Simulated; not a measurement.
| atom | x (Å) | y (Å) | z (Å) |
| --- | --- | --- | --- |
| Ga | -0.6729 | -1.0642 | 0.5556 |
| H | -1.4869 | 0.1597 | 0.0820 |
| Cl | -1.0600 | -3.0063 | -0.2673 |
| Cl | 0.7527 | -0.8980 | 2.1548 |
| H | 1.3932 | 0.8204 | -1.2045 |
| F | 1.2486 | 0.0034 | -1.5996 |
| H | -0.5083 | 1.8091 | 0.1596 |
| F | 0.3335 | 2.1757 | 0.1192 |

Not at a stationary point (largest force 1.4 eV/Å).

The calculation used RKS PBE/def2-SVP.

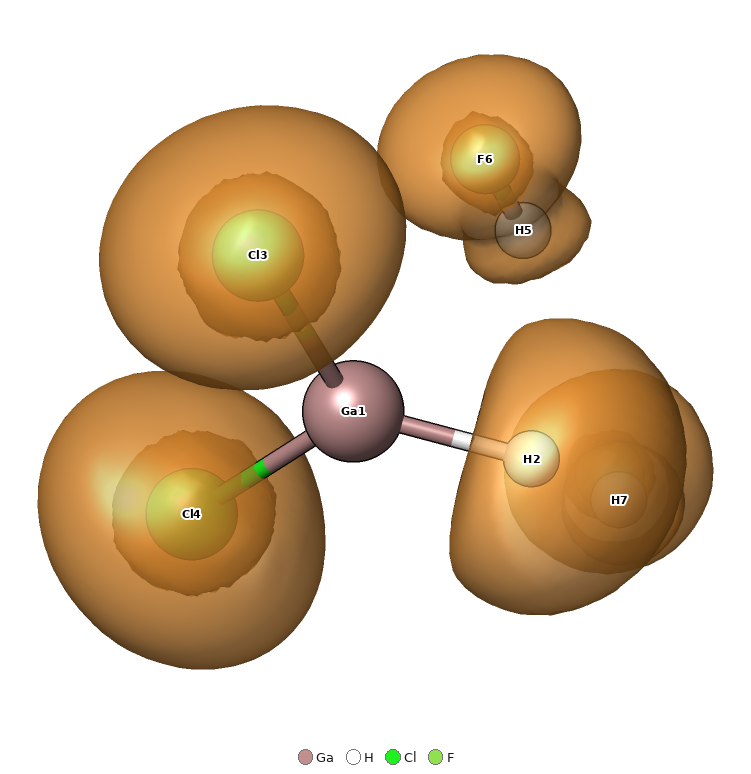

Cl₂GaH···HF···HF. Isosurface of the electron localisation function at 0.75 (orange), seen at an oblique angle. Core shells and regions of very low density are left out.

What do the ELF domains correspond to?

Answer. At this value the surface marks out one region around a hydrogen nucleus, two regions wrapped around Cl (the valence shell of each) and two joined regions spread over several atoms (F, H), in which their bonds and any lone pairs are merged.

Values along some short contacts:
H2···H7 (1.92 Å): the ELF dips to about 0.05 between them. Ga–Cl (2.14 Å): the ELF peaks at about 0.85 in the valence shell of Cl, 0.9 Å from its nucleus, and is about 0.55 at the midpoint.

Run time: the PBE/def2-SVP relaxation behind this (8 atoms in its input) took 17 s of wall time on 2 threads of Intel Xeon Platinum 8375C (Ice Lake), with a peak memory of 0.18 GiB. Command: `dft run input.yaml --threads 2 --pin off --max-ram 3072MiB --backend cpu --events-out ev --progress --plain --runs-dir out`. The host was shared, and the program was a development build.
